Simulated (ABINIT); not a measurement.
**Run report: Al2Cl, positron calculation (part 1 of 2)**

The run: positron calculation of Al2Cl (3 atoms in the cell). Method and program: Kohn-Sham DFT of a periodic cell, PBEsol, JTH PAW PBE v2.0, no spin polarisation (ABINIT 10.8.3).

The structure was made by swapping elements on the sites of another compound; it need not be a known phase.

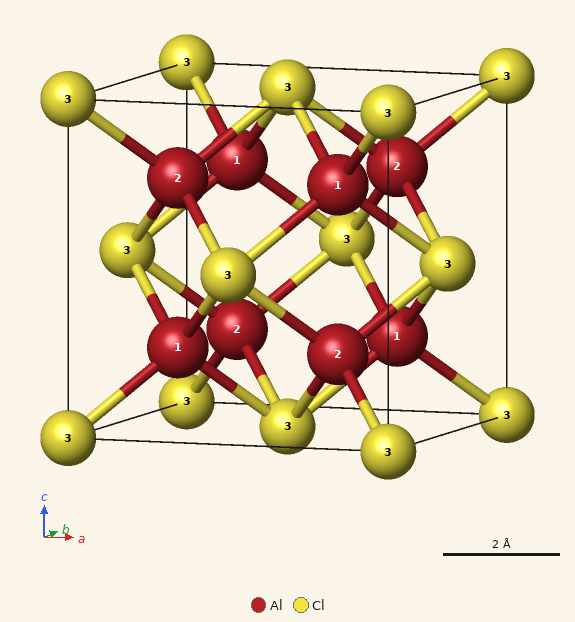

The structure as given in the input (ball-and-stick view of the cell 4 times as large as that of the calculation, set on its symmetry axes, seen slightly off an axis; atoms are numbered from 1 in the order of the input). An atom can appear more than once, as a periodic image. Near neighbours in the periodic cell (some may lie outside the picture): Al has 4 Cl at 2.57 Å; Cl has 8 Al at 2.57 Å.

### The input
```
# Datasets
ndtset 2

# Pseudopotentials
pp_dirpath "./"
pseudos "Al.GGA_PBE-JTH.xml, Cl.GGA_PBE-JTH.xml"

# Structure
structure "poscar:POSCAR"
natom 3

# Plane-wave basis
ecut 32.5
pawecutdg 54.5

# Exchange and correlation
ixc -116133

# SCF cycle
nstep 80
diemac 2.0

# Output
iomode 3
prteig 0
prtebands 0
prtwf 0

# Dataset 1: electrons
kptopt1 1
ngkpt1 6 6 6
nshiftk1 1
shiftk1 0.0 0.0 0.0
nband1 11
occopt1 3
tsmear1 0.05 eV
tolvrs1 1.0e-10
prtden1 1

# Dataset 2: positron in the electrons' density
positron2 1
ixcpositron2 11
getden2 1
kptopt2 0
nkpt2 1
kpt2 0.0 0.0 0.0
nband2 1
occopt2 2
occ2 1.0
posocc2 1.0
toldfe2 1.0e-7
nline2 10
nnsclo2 2
optforces2 0
optstress2 0
prtden2 0
```

### File POSCAR
```
Al2Cl
1.0
    0.0000000000      2.9626210600      2.9626210600
    2.9626210600      0.0000000000      2.9626210600
    2.9626210600      2.9626210600      0.0000000000
Al Cl
2 1
Direct
    0.2500000000      0.2500000000      0.2500000000  Al
    0.7500000000      0.7500000000      0.7500000000  Al
    0.0000000000      0.0000000000      0.0000000000  Cl
```

Machine: 1 thread of Intel Xeon (Granite Rapids), 128 GiB of memory available, shared host.

Command:
```bash
abinit run.abi > log 2>&1
```

### What the program printed
```
.Version 10.8.3 of ABINIT
 DATASET    1 : space group Fm -3 m (#225); Bravais cF (face-center cubic)
================================================================================
 Values of the parameters that define the memory need for DATASET  1.
     intxc =       0    ionmov =       0      iscf =      17    lmnmax =       8
     lnmax =       4     mgfft =      45  mpssoang =       2    mqgrid =    3001
     natom =       3  nloc_mem =       2    nspden =       1   nspinor =       1
    nsppol =       1      nsym =      48    n1xccc =       1    ntypat =       2
    occopt =       3   xclevel =       2
       mpw =        3114          nfft =       91125          nkpt =          16
 PAW method is used; the additional fine FFT grid is defined by:
   mgfftf=        54    nfftf =    157464
================================================================================
================================================================================

 DATASET    2 : space group Fm -3 m (#225); Bravais cF (face-center cubic)
================================================================================
 Values of the parameters that define the memory need for DATASET  2.
     intxc =       0    ionmov =       0      iscf =      17    lmnmax =       8
     lnmax =       4     mgfft =      45  mpssoang =       2    mqgrid =    3001
     natom =       3  nloc_mem =       2    nspden =       1   nspinor =       1
    nsppol =       1      nsym =      48    n1xccc =       1    ntypat =       2
    occopt =       2   xclevel =       2
       mpw =        1560          nfft =       91125          nkpt =           1
 PAW method is used; the additional fine FFT grid is defined by:
   mgfftf=        54    nfftf =    157464
================================================================================
================================================================================

--------------------------------------------------------------------------------
------------- Echo of variables that govern the present computation ------------
--------------------------------------------------------------------------------
 -outvars: echo values of preprocessed input variables --------
            acell      1.0000000000E+00  1.0000000000E+00  1.0000000000E+00 Bohr
              amu      2.69815390E+01  3.54527000E+01
           diemac      2.00000000E+00
             ecut      3.25000000E+01 Hartree
           getden1          0
           getden2          1
              ixc     -116133
      ixcpositron1          1
      ixcpositron2         11
           jdtset        1    2
           kptopt1          1
           kptopt2          0
         kptrlatt        6    0    0      0    6    0      0    0    6
          kptrlen1     4.75052077E+01
          kptrlen2     3.00000000E+01
            natom           3
            nband1         11
            nband2          1
           ndtset           2
            ngfft          45      45      45
          ngfftdg          54      54      54
             nkpt1         16
             nkpt2          1
            nline1          4
            nline2         10
           nnsclo1          0
           nnsclo2          2
            nstep          80
             nsym          48
           ntypat           2
           occopt1          3
           occopt2          2
        optforces1          2
        optforces2          0
        optstress1          1
        optstress2          0
        pawecutdg      5.45000000E+01 Hartree
         positron1          0
         positron2          1
           prtden1          1
           prtden2          0
        prtebands           0
           prteig           0
            prtwf           0
            rprim      0.0000000000E+00  5.5985424182E+00  5.5985424182E+00
                       5.5985424182E+00  0.0000000000E+00  5.5985424182E+00
                       5.5985424182E+00  5.5985424182E+00  0.0000000000E+00
           shiftk1     0.00000000E+00  0.00000000E+00  0.00000000E+00
           shiftk2     5.00000000E-01  5.00000000E-01  5.00000000E-01
          spgroup         225
           toldfe1     0.00000000E+00 Hartree
           toldfe2     1.00000000E-07 Hartree
           tolvrs1     1.00000000E-10
           tolvrs2     0.00000000E+00
           tsmear1     1.83746611E-03 Hartree
           tsmear2     1.00000000E-02 Hartree
            typat      1  1  2
           useylm           1
           xangst      1.4813105300E+00  1.4813105300E+00  1.4813105300E+00
                       4.4439315900E+00  4.4439315900E+00  4.4439315900E+00
                       0.0000000000E+00  0.0000000000E+00  0.0000000000E+00
            xcart      2.7992712091E+00  2.7992712091E+00  2.7992712091E+00
                       8.3978136274E+00  8.3978136274E+00  8.3978136274E+00
                       0.0000000000E+00  0.0000000000E+00  0.0000000000E+00
             xred      2.5000000000E-01  2.5000000000E-01  2.5000000000E-01
                       7.5000000000E-01  7.5000000000E-01  7.5000000000E-01
                       0.0000000000E+00  0.0000000000E+00  0.0000000000E+00
            znucl       13.00000   17.00000

================================================================================

 chkinp: Checking input parameters for consistency, jdtset=   1.

 chkinp: Checking input parameters for consistency, jdtset=   2.

================================================================================
== DATASET  1 ==================================================================

--- !DatasetInfo
iteration_state: {dtset: 1, }
dimensions: {natom: 3, nkpt: 16, mband: 11, nsppol: 1, nspinor: 1, nspden: 1, mpw: 3114, }
cutoff_energies: {ecut:  32.5, pawecutdg:  54.5, }
electrons: {nelect:   1.30000000E+01, charge:   0.00000000E+00, occopt:   3.00000000E+00, tsmear:   1.83746611E-03, }
meta: {optdriver: 0, ionmov: 0, optcell: 0, iscf: 17, paral_kgb: 0, }
...

 Real(R)+Recip(G) space primitive vectors, cartesian coordinates (Bohr,Bohr^-1):
 R(1)=  0.0000000  5.5985424  5.5985424  G(1)= -0.0893090  0.0893090  0.0893090
 R(2)=  5.5985424  0.0000000  5.5985424  G(2)=  0.0893090 -0.0893090  0.0893090
 R(3)=  5.5985424  5.5985424  0.0000000  G(3)=  0.0893090  0.0893090 -0.0893090
 Unit cell volume ucvol=  3.5095781E+02 bohr^3
 Angles (23,13,12)=  6.00000000E+01  6.00000000E+01  6.00000000E+01 degrees

 Coarse grid specifications (used for wave-functions):

 getcut: wavevector=  0.0000  0.0000  0.0000  ngfft=  45  45  45
         ecut(hartree)=     32.500   => boxcut(ratio)=   2.16549

 Fine grid specifications (used for densities):

 getcut: wavevector=  0.0000  0.0000  0.0000  ngfft=  54  54  54
         ecut(hartree)=     54.500   => boxcut(ratio)=   2.05300

--- Pseudopotential description ------------------------------------------------
- pspini: atom type   1  psp file is ./Al.GGA_PBE-JTH.xml
 Pseudopotential format is: paw10
 basis_size (lnmax)=  4 (lmn_size=  8), orbitals=   0   0   1   1
 Spheres core radius: rc_sph= 1.90363307
 Shapefunction is SIN type: shapef(r)=[sin(pi*r/rshp)/(pi*r/rshp)]**2
 Radius for shape functions =  1.60786206
 Compensation charge density is not taken into account in XC energy/potential

- pspini: atom type   2  psp file is ./Cl.GGA_PBE-JTH.xml
 Pseudopotential format is: paw10
 basis_size (lnmax)=  4 (lmn_size=  8), orbitals=   0   0   1   1
 Spheres core radius: rc_sph= 1.80364889
 Shapefunction is SIN type: shapef(r)=[sin(pi*r/rshp)/(pi*r/rshp)]**2
 Radius for shape functions =  1.25423680
 Compensation charge density is not taken into account in XC energy/potential

  -3.37986280E+01                                ecore*ucvol(ha*bohr**3)
--------------------------------------------------------------------------------

================================================================================

--- !BeginCycle
iteration_state: {dtset: 1, }
solver: {iscf: 17, nstep: 80, nline: 4, wfoptalg: 10, }
tolerances: {tolvrs: 1.00E-10, }
...

     iter   Etot(hartree)      deltaE(h)  residm     nres2
 ETOT  1  -19.173446862936    -1.917E+01 2.640E-02 3.973E-01
 ETOT  2  -19.202703615635    -2.926E-02 2.781E-03 1.033E-01
 ETOT  3  -19.202505179061     1.984E-04 4.312E-04 1.454E-02
 ETOT  4  -19.202491780505     1.340E-05 8.085E-05 3.561E-03
 ETOT  5  -19.202487514931     4.266E-06 8.707E-05 1.754E-04
 ETOT  6  -19.202487562531    -4.760E-08 8.792E-05 1.802E-05
 ETOT  7  -19.202487541084     2.145E-08 1.374E-04 6.565E-06
 ETOT  8  -19.202487531517     9.568E-09 1.522E-04 2.873E-08
 ETOT  9  -19.202487531793    -2.762E-10 2.272E-04 3.962E-08
 ETOT 10  -19.202487531726     6.699E-11 2.102E-04 5.028E-10
 ETOT 11  -19.202487531726    -8.882E-14 2.688E-04 1.277E-11

 At SCF step   11       nres2   =  1.28E-11 < tolvrs=  1.00E-10 =>converged.

 Cartesian components of stress tensor (hartree/bohr^3)
  sigma(1 1)= -6.08497201E-04  sigma(3 2)=  0.00000000E+00
  sigma(2 2)= -6.08497201E-04  sigma(3 1)=  0.00000000E+00
  sigma(3 3)= -6.08497201E-04  sigma(2 1)=  0.00000000E+00

--- !ResultsGS
iteration_state: {dtset: 1, }
comment   : Summary of ground state results
lattice_vectors:
- [  0.0000000,   5.5985424,   5.5985424, ]
- [  5.5985424,   0.0000000,   5.5985424, ]
- [  5.5985424,   5.5985424,   0.0000000, ]
lattice_lengths: [   7.91753,    7.91753,    7.91753, ]
lattice_angles: [ 60.000,  60.000,  60.000, ] # degrees, (23, 13, 12)
lattice_volume:   3.5095781E+02
convergence: {deltae: -8.882E-14, res2:  1.277E-11, residm:  2.688E-04, diffor: null, }
etotal    :  -1.92024875E+01
entropy   :   0.00000000E+00
fermie    :   3.09467783E-01
cartesian_stress_tensor: # hartree/bohr^3
- [ -6.08497201E-04,   0.00000000E+00,   0.00000000E+00, ]
- [  0.00000000E+00,  -6.08497201E-04,   0.00000000E+00, ]
- [  0.00000000E+00,   0.00000000E+00,  -6.08497201E-04, ]
pressure_GPa:   1.7903E+01
xred      :
- [  2.5000E-01,   2.5000E-01,   2.5000E-01, Al]
- [  7.5000E-01,   7.5000E-01,   7.5000E-01, Al]
- [  0.0000E+00,   0.0000E+00,   0.0000E+00, Cl]
cartesian_forces: # hartree/bohr
- [ -0.00000000E+00,  -0.00000000E+00,  -0.00000000E+00, ]
- [ -0.00000000E+00,  -0.00000000E+00,  -0.00000000E+00, ]
- [ -0.00000000E+00,  -0.00000000E+00,  -0.00000000E+00, ]
force_length_stats: {min:   0.00000000E+00, max:   0.00000000E+00, mean:   0.00000000E+00, }
...

 Integrated electronic density in atomic spheres:
 ------------------------------------------------
 Atom  Sphere_radius  Integrated_density
    1        1.90363          0.75025227
    2        1.90363          0.75025227
    3        1.80365          4.39169637

================================================================================

 ----iterations are completed or convergence reached----
```
